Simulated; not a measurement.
**C₃H₇AlO: geometry optimisation**

The task: find the minimum of C₃H₇AlO nearest to the start.

Program: an electronic-structure code. Level of theory: RHF/def2-SVP. These are calculated values, not measurements.

### Step 1. The starting structure

12 atoms, charge 0, spin multiplicity 1.

Atoms are counted from 1 here; the program's logs count them from 0.

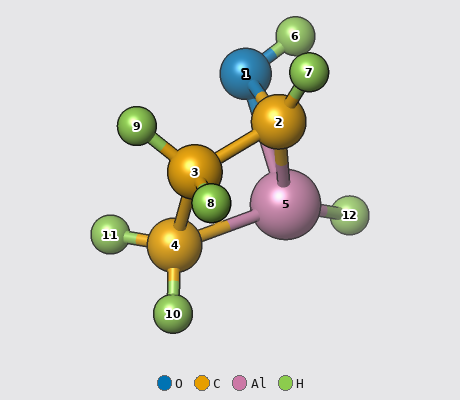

As it starts; oxygen blue, carbon amber, aluminium pink, hydrogen green; atoms are numbered from 1 in the order of the file.

Coordinates:

```mol
C3H7AlO
  3D, bonds by distance, orders not assigned

 12 13  0  0  0  0  0  0  0  0999 V2000
   -1.3696    0.8472    0.2093 O   0  0
   -0.0801    0.4902    0.9978 C   0  0
    0.2070   -0.9426    0.5426 C   0  0
    0.5664   -0.8658   -0.9843 C   0  0
    0.3912    1.1014   -0.8077 Al  0  0
   -1.6463    1.7316    0.5245 H   0  0
   -0.2390    0.6748    2.0748 H   0  0
    1.0703   -1.3078    1.1385 H   0  0
   -0.6488   -1.6294    0.7440 H   0  0
    1.5663   -1.2899   -1.2026 H   0  0
   -0.1659   -1.3784   -1.6403 H   0  0
    0.4253    2.5135   -1.5626 H   0  0
  1  2  8  0
  1  5  8  0
  1  6  8  0
  2  3  8  0
  2  5  8  0
  2  7  8  0
  3  4  8  0
  3  8  8  0
  3  9  8  0
  4  5  8  0
  4 10  8  0
  4 11  8  0
  5 12  8  0
M  END
```

### Step 2. Relaxation

File input.yaml:

```yaml
crystal:
  periodic: [false, false, false]
  atoms:
    - { symbol: O, position_ang: [-1.369577, 0.847243, 0.209272] }
    - { symbol: C, position_ang: [-0.080118, 0.490208, 0.997783] }
    - { symbol: C, position_ang: [0.206978, -0.942639, 0.542565] }
    - { symbol: C, position_ang: [0.566446, -0.865809, -0.984316] }
    - { symbol: Al, position_ang: [0.391237, 1.101422, -0.807691] }
    - { symbol: H, position_ang: [-1.646313, 1.731565, 0.524461] }
    - { symbol: H, position_ang: [-0.238958, 0.674823, 2.07477] }
    - { symbol: H, position_ang: [1.07033, -1.307847, 1.138474] }
    - { symbol: H, position_ang: [-0.648765, -1.629359, 0.743999] }
    - { symbol: H, position_ang: [1.566267, -1.289933, -1.202551] }
    - { symbol: H, position_ang: [-0.165928, -1.378412, -1.64027] }
    - { symbol: H, position_ang: [0.425302, 2.51354, -1.562595] }
basis:
  gaussian: { orbitals: def2-SVP }
hamiltonian:
  xc: hf
output:
  forces: true
relax:
  f_tol: 0.003
  max_steps: 120
```

Launch:

```bash
dft run input.yaml --threads 1 --pin off --max-ram 2560MiB --backend cpu --events-out ev --progress --plain --runs-dir out
```

Log, cut to the lines that bear on the results:

```text
Warning: RAYON_NUM_THREADS=1 ignored (pool sized by the plan → 1); use --threads N
[...]
Functional definition: HF
[...]
1192 factors; integrals over basis functions are off by at most 4.1e-4 eV
[...]
mean field -11814.64336063 eV, -434.1801352501 hartree, gradient 2.6e-5 eV, S^2 0.000000; 0 other end points of the search recorded, 0 dependent functions left out
[...]
reference -11814.64336063 eV, -434.1801352501 hartree; 23, 23 occupied and 86, 86 virtual orbitals, 1192 factors
relax step   1: F+E_penalty+E_count = -11814.64336063 eV  Δ(F+E_penalty+E_count) = +0.000e0 eV  max|allowed force component| = 1.626e0 eV/Å  Δτ_max = 0.0000 Å  (34 SCF iters, accepted)
[...]
relax step   3: F+E_penalty+E_count = -11814.74750930 eV  Δ(F+E_penalty+E_count) = -1.468e-2 eV  max|allowed force component| = 2.564e-1 eV/Å  Δτ_max = 0.0286 Å  (33 SCF iters, accepted)
[...]
relax step   5: F+E_penalty+E_count = -11814.75162279 eV  Δ(F+E_penalty+E_count) = -4.113e-3 eV  max|allowed force component| = 6.054e-2 eV/Å  Δτ_max = 0.0162 Å  (34 SCF iters, accepted)
[...]
relax step   7: F+E_penalty+E_count = -11814.75329481 eV  Δ(F+E_penalty+E_count) = -5.144e-4 eV  max|allowed force component| = 4.896e-2 eV/Å  Δτ_max = 0.0085 Å  (27 SCF iters, accepted)
[...]
relax step   9: F+E_penalty+E_count = -11814.75340868 eV  Δ(F+E_penalty+E_count) = -1.089e-4 eV  max|allowed force component| = 1.031e-2 eV/Å  Δτ_max = 0.0045 Å  (27 SCF iters, accepted)
[...]
1192 factors; integrals over basis functions are off by at most 3.9e-4 eV
mean field -11814.75341493 eV, -434.1841796711 hartree, gradient 3.9e-5 eV, S^2 0.000000; 1 other end points of the search recorded, 0 dependent functions left out
[...]
reference -11814.75341493 eV, -434.1841796711 hartree; 23, 23 occupied and 86, 86 virtual orbitals, 1192 factors
Total energy: -11814.75341493 eV, -434.1841796711 hartree
Atom 0 at    -1.325697     0.860380     0.191637 Å, force    -0.000589    -0.000678    -0.001318 eV/Å
Atom 1 at    -0.061747     0.498971     0.990626 Å, force     0.000717    -0.000144     0.001449 eV/Å
Atom 2 at     0.211092    -0.937008     0.546045 Å, force     0.000450     0.000155     0.000265 eV/Å
Atom 3 at     0.552356    -0.849652    -0.983105 Å, force    -0.000831    -0.000119    -0.000268 eV/Å
Atom 4 at     0.362567     1.105995    -0.803660 Å, force    -0.000628     0.000507    -0.000012 eV/Å
Atom 5 at    -1.724641     1.642832     0.545458 Å, force     0.000532     0.000678     0.000318 eV/Å
Atom 6 at    -0.240869     0.684329     2.042835 Å, force    -0.000141    -0.000074    -0.000284 eV/Å
Atom 7 at     1.071165    -1.298040     1.115292 Å, force    -0.000070    -0.000363     0.000060 eV/Å
Atom 8 at    -0.630627    -1.605543     0.753341 Å, force    -0.000006     0.000310    -0.000307 eV/Å
Atom 9 at     1.531229    -1.278543    -1.204727 Å, force     0.000234     0.000364    -0.000025 eV/Å
Atom 10 at    -0.179214    -1.364291    -1.609755 Å, force     0.000266    -0.000385     0.000127 eV/Å
Atom 11 at     0.511287     2.485371    -1.550085 Å, force     0.000066    -0.000250    -0.000007 eV/Å
Dipole moment:    -0.123066     0.230692     0.223403 e Å
```

It took 32 s on 1 thread of Arm Neoverse V1, shared host; peak memory 0.22 GiB.

Relaxation path: (the energy doesn't fall at every step)

```csv
step,energy from step 1 (eV),largest force component (eV/Å)
1,0.0000,1.6257
2,-0.0895,0.4565
3,-0.1041,0.2564
4,-0.0801,0.5981
5,-0.1083,0.0605
6,-0.1094,0.0631
7,-0.1099,0.0490
8,-0.1099,0.0236
9,-0.1100,0.0103
10,-0.1101,0.0045
11,-0.1101,0.0014
```

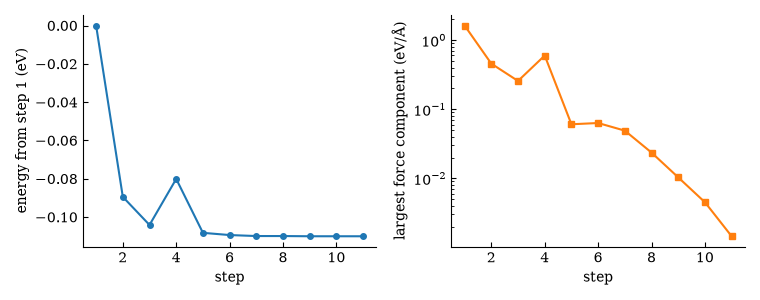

Energy and force, step by step.

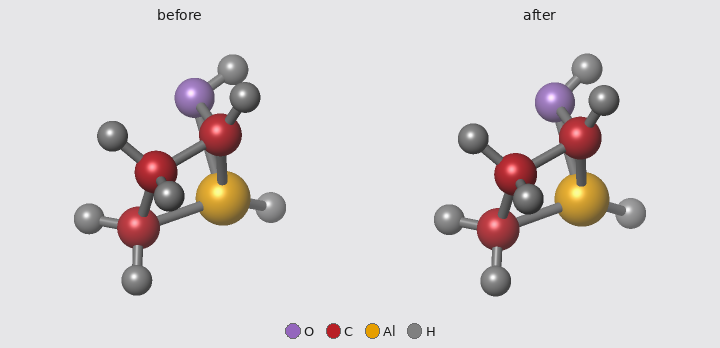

Before and after, at one scale.

Bonds that changed most:

```csv
bond,before (Å),after (Å),change (Å)
O1–Al5,2.049,1.975,-0.074
O1–H6,0.979,0.947,-0.032
Al5–H12,1.602,1.575,-0.026
C2–Al5,1.964,1.941,-0.022
C2–H7,1.104,1.083,-0.021
C3–H9,1.116,1.095,-0.021
C3–H8,1.111,1.093,-0.018
C4–H11,1.109,1.092,-0.017
```

### Step 3. Results

| quantity | value |
| --- | --- |
| energy gained | 0.1101 eV |
| root mean square move | 0.052 Å |
| dipole moment | 1.65 D |

What this shows: Bond lengths: O1–C2 1.538 Å, O1–Al5 1.975 Å, O1–H6 0.947 Å, C2–C3 1.528 Å, C2–Al5 1.941 Å, C2–H7 1.083 Å, C3–C4 1.569 Å, C3–H8 1.093 Å, C3–H9 1.095 Å, C4–Al5 1.973 Å, C4–H10 1.091 Å, C4–H11 1.092 Å, Al5–H12 1.575 Å. Angles: C2–O1–Al5 65.7°, C2–O1–H6 110.3°, Al5–O1–H6 116.5°, O1–C2–C3 102.5°, O1–C2–Al5 68.0°, O1–C2–H7 109.2°, C3–C2–Al5 89.2°, C3–C2–H7 118.2°, Al5–C2–H7 151.7°, C2–C3–C4 105.7°, C2–C3–H8 107.4°, C2–C3–H9 112.4°, C4–C3–H8 110.8°, C4–C3–H9 112.7°, H8–C3–H9 107.7°, C3–C4–Al5 86.9°, C3–C4–H10 111.8°, C3–C4–H11 112.8° and more. No frequencies were computed here.
